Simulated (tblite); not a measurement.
# Molecular dynamics, with input and output: C$_{3}$H$_{10}$AlN (part 1 of 3)

- system: C$_{3}$H$_{10}$AlN
- method: GFN2-xTB Langevin dynamics, gas phase (tblite 0.8.0)

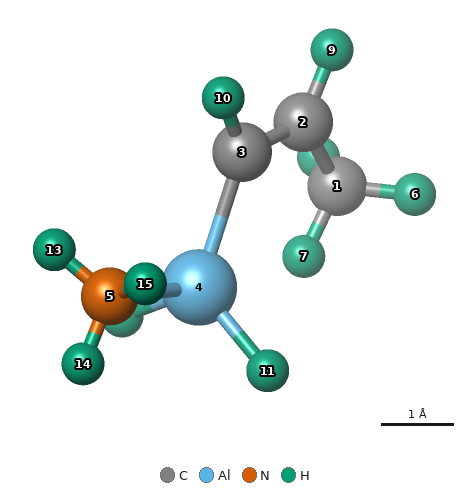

Fig. 1: The starting structure (ball-and-stick view, seen at a tilt; atoms are numbered from 1 in the order of the input). Sticks mark near contacts.

### Input file
```
{"job": {"kind": "md", "xc": "GFN2-xTB", "basis": "xTB", "temperature": 400, "steps": 2000, "every": 50}, "charge": 0, "multiplicity": 1}
C     -2.283432    -0.561979     0.172170
C     -1.706964     0.794893    -0.056920
C     -0.388492     1.002259    -0.137773
Al     0.766949    -0.609070     0.066112
N      2.630330     0.234021    -0.140825
H     -2.929278    -0.857084    -0.655494
H     -1.464464    -1.284827     0.260563
H     -2.878059    -0.585442     1.085950
H     -2.442693     1.593517    -0.151867
H     -0.102971     2.046905    -0.310453
H      0.904695    -1.630738    -1.120098
H      1.011629    -1.225033     1.490850
H      2.814670     0.926361     0.580865
H      3.317559    -0.509966    -0.054839
H      2.746109     0.674173    -1.050152
```

The first line tells a small driver script what to run in tblite; the rest is the geometry in Å.

Machine: 1 CPU thread, shared host.

Run as:
```bash
OMP_NUM_THREADS=1 python <driver script> task.json out
```

### Output
```
t/fs     T/K      E/eV
    0.0   319.0   -421.15125
   25.0   185.2   -420.75322
   50.0   286.5   -420.78204
   75.0   281.6   -420.54310
  100.0   378.1   -420.65903
  125.0   325.1   -420.69457
  150.0   285.9   -420.66550
  175.0   290.8   -420.48769
  200.0   292.0   -420.49032
  225.0   368.2   -420.56423
  250.0   415.8   -420.54562
  275.0   390.4   -420.63262
  300.0   220.1   -420.30759
  325.0   318.5   -420.46628
  350.0   430.4   -420.36906
  375.0   312.2   -420.17267
  400.0   429.3   -420.37834
  425.0   359.1   -420.25735
  450.0   605.6   -420.58121
  475.0   349.3   -420.38180
  500.0   377.8   -420.30200
  525.0   385.1   -420.37527
  550.0   424.3   -420.59432
  575.0   380.4   -420.26149
  600.0   408.8   -420.28273
  625.0   485.4   -420.36828
  650.0   569.5   -420.62140
  675.0   547.8   -420.27704
  700.0   616.9   -420.38669
  725.0   453.8   -420.35927
  750.0   502.2   -420.22252
  775.0   375.3   -420.44473
  800.0   314.4   -420.39867
  825.0   500.7   -420.51297
  850.0   406.8   -420.34206
  875.0   450.1   -420.37601
  900.0   363.7   -420.38972
  925.0   377.9   -420.30510
  950.0   444.1   -420.37411
  975.0   410.8   -420.28077
 1000.0   448.3   -420.44377
```

### Trajectory as extended XYZ (Å, eV, eV/Å), 41 frames, from step=0 to step=40
```
15
Properties=species:S:1:pos:R:3:forces:R:3 step=0 time_fs=0.0 energy=-421.15125 temperature=319.0
C    -2.2834   -0.5620    0.1722    0.0019   0.0018   0.0028
C    -1.7070    0.7949   -0.0569    0.0039   0.0029   0.0000
C    -0.3885    1.0023   -0.1378    0.0021  -0.0008  -0.0043
Al    0.7669   -0.6091    0.0661   -0.0028   0.0019  -0.0010
N     2.6303    0.2340   -0.1408    0.0022  -0.0015   0.0011
H    -2.9293   -0.8571   -0.6555   -0.0027  -0.0009   0.0012
H    -1.4645   -1.2848    0.2606    0.0023   0.0012  -0.0022
H    -2.8781   -0.5854    1.0860   -0.0022  -0.0020   0.0006
H    -2.4427    1.5935   -0.1519    0.0005   0.0004  -0.0029
H    -0.1030    2.0469   -0.3105   -0.0037  -0.0057   0.0051
H     0.9047   -1.6307   -1.1201   -0.0005   0.0002   0.0003
H     1.0116   -1.2250    1.4908   -0.0013  -0.0006   0.0014
H     2.8147    0.9264    0.5809   -0.0003   0.0025   0.0031
H     3.3176   -0.5100   -0.0548    0.0007  -0.0026   0.0011
H     2.7461    0.6742   -1.0502   -0.0001   0.0033  -0.0062
15
Properties=species:S:1:pos:R:3:forces:R:3 step=1 time_fs=25.0 energy=-420.75322 temperature=185.2
C    -2.2654   -0.5845    0.1311   -0.3153  -1.0350  -0.3227
C    -1.6655    0.7418   -0.1338    0.4008   0.7346   0.1286
C    -0.3506    1.0803   -0.1052   -0.8837  -0.6410  -0.3609
Al    0.7286   -0.5670    0.1479   -0.3110  -0.4938  -1.0998
N     2.6124    0.1587   -0.2047    0.4388   1.1902   0.4786
H    -2.9565   -0.9709   -0.6799    0.4222   0.9293   0.8413
H    -1.5183   -1.3785    0.1790    0.3171   0.1393   0.3704
H    -2.7997   -0.5052    1.0881   -0.0714  -0.3376  -0.3408
H    -2.4667    1.4802   -0.1899    0.1688   0.3169  -0.4428
H    -0.1422    2.1110   -0.4110   -0.0811   0.0626   0.3792
H     0.4820   -1.6255   -1.0669    0.3046   0.3524   0.1750
H     1.0137   -1.3530    1.3987    0.1025  -0.1071   0.7749
H     2.7863    0.9942    0.3940   -0.1897  -0.7386  -0.0188
H     3.4970   -0.3581   -0.2274   -0.3840   0.0141  -0.1779
H     2.4295    0.6161   -1.0950    0.0812  -0.3861  -0.3840
15
Properties=species:S:1:pos:R:3:forces:R:3 step=2 time_fs=50.0 energy=-420.78204 temperature=286.5
C    -2.2815   -0.5471    0.1454    1.4773  -0.7797   0.0902
C    -1.7536    0.7841   -0.2306    0.0564   0.4823  -0.8515
C    -0.4490    1.0840   -0.0698   -0.6517  -0.5955  -0.1860
Al    0.6745   -0.5545    0.2135   -0.2364   0.6119   0.1575
N     2.5405    0.1253   -0.2859   -0.3636   2.1676   0.2158
H    -2.7066   -1.1395   -0.6558   -0.4909   0.3341  -0.1483
H    -1.4010   -1.1498    0.4707   -0.1535   0.1396   0.0821
H    -2.9143   -0.4477    0.9954   -0.8198  -0.1249   0.4208
H    -2.5364    1.4295   -0.7015    0.7191  -0.0845   0.5325
H    -0.1621    2.0834   -0.3554    0.0178   0.5184  -0.1661
H     0.7170   -1.4634   -1.0768   -0.0529  -0.2838   0.1968
H     0.8405   -0.9264    1.7288    0.1514  -0.3483  -0.1838
H     2.8505    1.0050    0.1751   -0.2246  -0.7320   0.3356
H     3.3585   -0.4161   -0.4254    0.8294  -0.8735  -0.1097
H     2.2819    0.5284   -1.1855   -0.2581  -0.4317  -0.3858
15
Properties=species:S:1:pos:R:3:forces:R:3 step=3 time_fs=75.0 energy=-420.54310 temperature=281.6
C    -2.2985   -0.5835    0.1552    0.4122   0.7049   1.8465
C    -1.7448    0.7065   -0.3368   -2.1516   0.5117  -0.7040
C    -0.5233    1.1618   -0.1015    0.2013  -0.5695   0.6655
Al    0.5241   -0.4406    0.2511    0.7343  -0.6140   1.1126
N     2.4258    0.1463   -0.3823    0.1239  -0.7005  -0.4825
H    -2.5329   -1.2567   -0.6140   -0.8504  -0.6346  -0.9525
H    -1.5526   -1.0735    0.7628    0.6433  -0.3269   0.3227
H    -3.1210   -0.3575    0.8806    0.2254  -0.3368  -0.9588
H    -2.6137    1.2279   -0.8348    1.0595   0.2849   0.2631
H    -0.2560    2.1674   -0.3121   -0.0485   0.9040  -0.6260
H     0.4808   -1.5458   -0.7669   -0.1132  -0.4743  -0.8916
H     0.8320   -1.2762    1.6233   -0.0373   0.6235  -0.2211
H     3.0160    0.8771   -0.0102    0.3210  -0.1777   0.7126
H     2.8405   -0.8210   -0.2994   -0.2949   1.4846  -0.1971
H     2.3813    0.4414   -1.3661   -0.2248  -0.6794   0.1107
15
Properties=species:S:1:pos:R:3:forces:R:3 step=4 time_fs=100.0 energy=-420.65903 temperature=378.1
C    -2.3090   -0.4717    0.2016   -0.7393  -1.2994   0.2544
C    -1.8073    0.7851   -0.3890   -0.6164   0.4050  -0.1285
C    -0.5901    1.2710   -0.1457    0.8289   0.2825  -0.4824
Al    0.4015   -0.4119    0.2322    0.5187   1.0984   0.7587
N     2.3311    0.1207   -0.3570    0.1828   1.7806  -0.4375
H    -2.5017   -1.1987   -0.6500   -0.1656   0.6751   1.0452
H    -1.5292   -0.9333    0.8249    0.1714   0.0114   0.0426
H    -3.2182   -0.3821    0.8849    0.9014   0.0541  -1.1518
H    -2.5731    1.2296   -1.0116   -0.0458   0.5216  -0.1869
H    -0.2558    2.2039   -0.6914   -0.6367  -0.7413   0.5458
H     0.2199   -1.3869   -0.9004    0.0137  -0.7379  -0.5017
H     0.9463   -0.9022    1.6513   -0.2203  -0.1162  -0.1729
H     2.9614    0.9168   -0.1276   -0.6277  -0.6569   0.2670
H     2.6485   -0.7063    0.0782    0.6256  -0.9956   0.5443
H     2.4472    0.0298   -1.3557   -0.1909  -0.2812  -0.3965
15
Properties=species:S:1:pos:R:3:forces:R:3 step=5 time_fs=125.0 energy=-420.69457 temperature=325.1
C    -2.3923   -0.3763    0.2954    0.0456  -1.5529  -0.0335
C    -1.9257    0.8711   -0.3920    1.0095  -0.6003   1.0211
C    -0.6479    1.2838   -0.2620   -0.0781  -0.1147  -0.7444
Al    0.3553   -0.3679    0.1976   -0.1161  -0.3089  -0.0371
N     2.3089    0.0450   -0.3205    0.2984  -1.3502  -0.3502
H    -2.5428   -1.3527   -0.3385    0.1461   1.9780   0.7152
H    -1.6381   -0.6530    1.0526   -0.0106  -0.0560  -0.2849
H    -3.3053   -0.1815    0.8625   -0.1164  -0.1079  -0.2944
H    -2.7080    1.4928   -0.7110   -0.9386   0.7488  -0.8411
H    -0.4050    2.2471   -0.7583   -0.2041  -0.3228   0.3170
H     0.1345   -1.6508   -0.7192    0.1104   0.2243  -0.0211
H     0.6148   -0.7860    1.6803    0.1671   0.0878   0.1808
H     2.4913    1.0251   -0.1865    0.2318   0.3309  -0.1159
H     2.8534   -0.4974    0.3926   -0.4627   0.5441  -1.0285
H     2.5284   -0.2669   -1.3078   -0.0822   0.4998   1.5169
15
Properties=species:S:1:pos:R:3:forces:R:3 step=6 time_fs=150.0 energy=-420.66550 temperature=285.9
C    -2.4628   -0.3635    0.3317    0.2970  -0.4560  -1.4909
C    -2.0487    0.9370   -0.2798    0.6860  -0.4393  -0.7646
C    -0.7388    1.2289   -0.4351   -0.5585  -0.1201   0.1468
Al    0.3149   -0.3174    0.1805   -0.2553  -0.7045  -0.8106
N     2.2413   -0.0819   -0.2839   -0.4879   1.7029   0.3176
H    -2.5217   -1.1721   -0.4679    0.3415   0.8580   0.7573
H    -1.7204   -0.6237    1.0556    0.6291  -0.4918   0.4260
H    -3.4109   -0.3847    0.7874   -1.2047   0.3576   0.6301
H    -2.8006    1.5017   -0.8064   -0.4317   0.1945   0.1135
H    -0.5540    2.0873   -1.0756    0.0823   0.3195   0.1206
H     0.1812   -1.5433   -0.9207   -0.0534   0.2594   0.5556
H     0.6669   -0.5207    1.6586   -0.0579  -0.1426   0.4974
H     2.1378    0.9466   -0.4038    0.1421  -0.7875  -0.3876
H     2.8862   -0.1472    0.4732    0.5804  -0.3872   0.7123
H     2.6209   -0.5280   -1.0873    0.2911  -0.1629  -0.8235
15
Properties=species:S:1:pos:R:3:forces:R:3 step=7 time_fs=175.0 energy=-420.48769 temperature=290.8
C    -2.4502   -0.3460    0.3367   -3.0590  -0.9820   0.0738
C    -2.1217    0.9535   -0.2443    0.8346   1.0398  -0.0045
C    -0.8521    1.2165   -0.6037    0.2799  -0.5763   0.6954
Al    0.2891   -0.3511    0.1810   -0.4796  -0.0696  -0.3350
N     2.2948   -0.0050   -0.2640    0.8739  -0.6605  -0.1694
H    -2.6080   -1.0805   -0.4378    0.2730  -0.3409  -0.7373
H    -1.7232   -0.7597    0.9781    1.0476  -0.1305   0.7374
H    -3.4546   -0.4428    0.8552    0.9410   0.7526  -0.1083
H    -2.8569    1.7561   -0.3611   -0.3266  -0.5896   0.0632
H    -0.7755    2.2330   -0.9882    0.5244   0.0074  -0.2094
H     0.2121   -1.8000   -0.5983    0.0870   0.5397   0.1508
H     0.3495   -0.5601    1.7607    0.1295   0.2350  -0.2169
H     2.0676    0.7886   -0.8830    0.3313  -0.7008  -0.0673
H     3.1382    0.2448    0.2773   -0.6518   0.1435  -0.0112
H     2.6173   -0.8842   -0.7590   -0.8053   1.3323   0.1386
15
Properties=species:S:1:pos:R:3:forces:R:3 step=8 time_fs=200.0 energy=-420.49032 temperature=292.0
C    -2.5749   -0.3647    0.2849   -2.2998  -1.3214   0.6589
C    -2.0871    0.9051   -0.2913   -0.8195   0.5085  -0.2606
C    -0.8145    1.0437   -0.6337    0.3168   0.5136  -0.1834
Al    0.2129   -0.3297    0.1336    1.9657  -1.3799   1.3330
N     2.2594    0.0710   -0.3033   -0.0734   0.6323   0.4397
H    -3.0282   -1.0466   -0.4536    0.6469   0.2042  -0.6426
H    -1.8067   -0.9676    0.7964    0.1116   0.5158  -0.1142
H    -3.5038   -0.3632    0.9481    1.2775   0.9259  -0.0703
H    -2.7580    1.7305   -0.5685   -0.4541  -0.5866   0.4007
H    -0.5300    1.9767   -1.0706    0.0266   0.6985  -0.3962
H     0.2590   -1.7709   -0.5170   -0.0686   0.0223   0.0692
H     0.6674   -0.2941    1.7732   -0.4056  -0.0432  -0.7691
H     2.5998    0.3612   -1.2063    0.0400   0.4366  -0.3015
H     2.8110    0.4886    0.4462   -0.2797   0.6149  -0.1411
H     2.5575   -0.8643   -0.2143    0.0157  -1.7416  -0.0226
15
Properties=species:S:1:pos:R:3:forces:R:3 step=9 time_fs=225.0 energy=-420.56423 temperature=368.2
C    -2.7262   -0.3569    0.1728    0.6671  -0.7035  -0.7449
C    -2.1294    0.8596   -0.5136   -0.0574   0.3581  -0.2141
C    -0.8208    1.0630   -0.7447    0.5062  -1.3847   0.2872
Al    0.3320   -0.4188    0.1625   -0.9337   1.4463  -0.1329
N     2.2166    0.1124   -0.3820    1.9111  -0.3297   0.3859
H    -3.5033   -0.9275   -0.3543    0.4626   0.3125  -0.9364
H    -1.9814   -1.1295    0.4997   -0.0229   0.8557  -0.4408
H    -3.2858   -0.1131    1.0184   -0.5281   0.9991   1.8043
H    -2.7981    1.6965   -0.8133   -0.2574  -0.9369   0.1780
H    -0.5545    1.9284   -1.3805   -0.2355  -0.1317   0.5663
H     0.3709   -1.8091   -0.4097    0.0905  -0.7677  -0.1450
H     0.4288   -0.2589    1.7827    0.1856  -0.1071  -0.4658
H     2.8758    0.1840   -1.1831   -0.8548  -0.0419   0.0968
H     2.3056    1.0165    0.0919   -0.2198  -0.0976   0.0452
H     2.7347   -0.5663    0.2293   -0.7136   0.5291  -0.2838
15
Properties=species:S:1:pos:R:3:forces:R:3 step=10 time_fs=250.0 energy=-420.54562 temperature=415.8
C    -2.8573   -0.3231    0.0108    0.9321  -2.4771  -2.2871
C    -2.2214    0.7995   -0.7289    1.3846   0.0440  -0.3116
C    -0.8760    0.8784   -0.7015    0.0690  -0.6941   0.0753
Al    0.3303   -0.4570    0.1659    0.0726  -0.2390   0.2075
N     2.2324    0.2641   -0.3228   -0.1804   0.4082  -1.5305
H    -3.7178   -0.8150   -0.4504    0.0120   0.3225  -0.6054
H    -2.1350   -1.1967    0.2058   -0.3703   1.2793  -0.3972
H    -3.1946   -0.0610    0.9221   -0.9771   1.3137   3.1663
H    -2.7951    1.5376   -1.2934   -0.3366  -0.2746   0.3746
H    -0.3259    1.6845   -1.1894   -0.5314   0.5027  -0.3398
H     0.6092   -1.9552   -0.1989   -0.1066   0.0066  -0.4122
H     0.6521   -0.3234    1.6276   -0.0468   0.1884   0.9055
H     2.3125   -0.1612   -1.2614   -0.1379   0.1706   0.3519
H     2.2340    1.2833   -0.4911    0.0338  -0.5138   0.3006
H     3.0882    0.0039    0.1395    0.1832  -0.0373   0.5021
15
Properties=species:S:1:pos:R:3:forces:R:3 step=11 time_fs=275.0 energy=-420.63262 temperature=390.4
C    -2.9773   -0.3513   -0.1537   -1.8706  -0.3054   1.0754
C    -2.1740    0.6789   -0.7985   -0.4669   1.9100  -0.6534
C    -0.8663    0.8353   -0.7448    1.8445  -1.0598   0.9760
Al    0.3617   -0.4967    0.2079   -0.7568   0.3312  -1.0110
N     2.2242    0.4286   -0.3536   -0.8429  -1.2268   0.1202
H    -3.9091   -0.5682   -0.7281    0.6180   0.1426   0.3316
H    -2.4872   -1.2824    0.0552    0.6941  -0.4139  -0.2539
H    -3.3131   -0.0147    0.8733    0.1646   0.0136  -0.9582
H    -2.7468    1.5127   -1.2626   -0.1500  -0.6064   0.1219
H    -0.4047    1.7316   -1.1675   -0.4288   0.1418  -0.2828
H     0.5358   -1.8671   -0.6377    0.2129   0.2036   0.4101
H     0.3541   -0.5635    1.7637    0.2307  -0.0908   0.0519
H     2.4294   -0.3996   -0.9624    0.2407   1.1646   0.7689
H     2.2146    1.3125   -0.8465    0.2859  -0.1636   0.0324
H     2.7056    0.4518    0.5487    0.2247  -0.0406  -0.7290
15
Properties=species:S:1:pos:R:3:forces:R:3 step=12 time_fs=300.0 energy=-420.30759 temperature=220.1
C    -2.9612   -0.3801   -0.2485   -0.7318  -1.3635   2.0275
C    -2.1718    0.7410   -0.7906   -0.9763   1.2277  -0.7789
C    -0.8507    0.7669   -0.7799    1.0191  -0.7509   1.1004
Al    0.4196   -0.4445    0.2240    0.1878  -0.7802  -0.6227
N     2.2168    0.4214   -0.3846   -1.0467   1.1953   0.3681
H    -3.5124   -0.8046   -1.0771   -0.4644  -0.1284   0.0336
H    -2.2373   -1.1540    0.0836   -0.0466   0.2159  -0.1749
H    -3.6882   -0.3444    0.7178    1.3881   0.8381  -2.2564
H    -2.7041    1.5019   -1.4313    0.0632  -0.6883   0.7946
H    -0.3543    1.5686   -1.2986   -0.0038   0.6160  -0.4393
H     1.1627   -1.7199   -0.5716   -0.6964  -0.0101   0.4019
H     0.4964   -0.6667    1.8164   -0.0314   0.2352  -0.4027
H     2.6597   -0.4138   -0.7054    0.6029  -0.2823  -0.0961
H     2.3367    1.2246   -0.9950    0.1941  -0.1911  -0.0412
H     2.4595    0.6899    0.5581    0.5424  -0.1335   0.0861
```

Cost: the tblite run behind this (15 atoms in its input) took 28 s on one thread of Intel Xeon at 2.5 GHz, with a peak memory of 0.18 GiB. The machine was shared with other jobs, which can slow a run.
